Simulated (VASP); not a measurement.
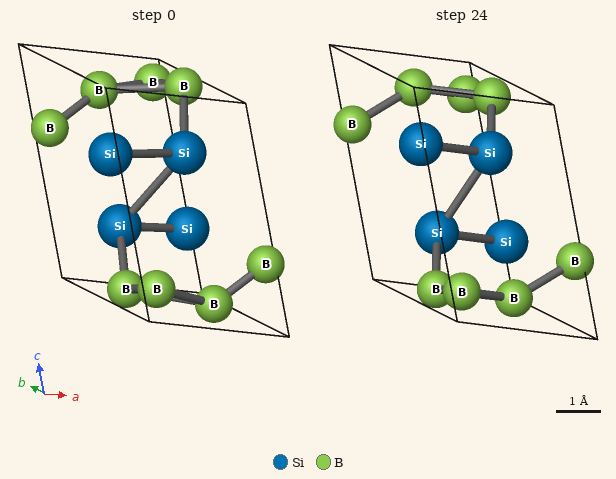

The structure of a crystal of SiB$_{2}$ (a generated structure, set up in P1) before (left) and after (right) a relaxation, at one scale.

Style: ball-and-stick. Shown: the cell of the calculation, reduced to other axes, slightly off an axis. Lengths and directions refer to the drawn axes.

The run lets cell and atoms move.

Theory: Kohn-Sham DFT of a periodic cell, PBE, VASP PAW PBE potentials, recommended (VASP).

Input
```
SYSTEM = SiB2
PREC = Normal
ENCUT = 520
EDIFF = 1E-5
ISMEAR = 0
SIGMA = 0.15
LREAL = Auto
LASPH = .TRUE.
NELM = 80
ALGO = Fast
ISIF = 3
LWAVE = .FALSE.
LCHARG = .FALSE.
GGA = PE
IBRION = 2
NSW = 110
EDIFFG = -0.03
ISYM = 0
KPAR = 2
```

Command:
```bash
cat potpaw_PBE.64/Si/POTCAR potpaw_PBE.64/B/POTCAR > POTCAR
mpirun -np 2 vasp_std > vasp.out
```

Question: Summarise the run.

Answer: The energy falls by 281 meV per atom in 24 geometry steps. The largest force component goes from 5 to 0.018 eV/Å. Pressure: 12.95 GPa at the start and 0.05 GPa at the end. The largest move relative to the cell is that of a Si atom, 0.33 Å along [3 0 −2]. By element the largest moves are Si 0.33 Å, B 0.31 Å. Cell: a 4.745 → 4.814 Å (+1.5 %), b 5.603 → 5.608 Å (+0.1 %), c 5.713 → 5.718 Å (+0.1 %), α 60.7° → 61.6°, β 89.3° → 90.0°, γ 65.9° → 64.6°. Volume +0.9 %. Some distances before and after: Si–Si 3.060 → 3.410 Å, B–Si 2.527 → 2.204 Å, B–Si 2.436 → 2.131 Å, B–Si 2.493 → 2.199 Å. Bond angles that change, for instance: Si–B–B 136.1° → 155.3°, Si–Si–B 158.0° → 138.9°, Si–B–B 126.8° → 107.8°. Within 0.06 Å the space group is P1 at the start and C2/m at the end; at a tighter tolerance it can be lower.

Run time: the PBE cell relaxation behind this (12 atoms in its input) took 4.2 min on 2 MPI ranks of Intel Xeon 6975P-C (Granite Rapids). The host was shared with other jobs.
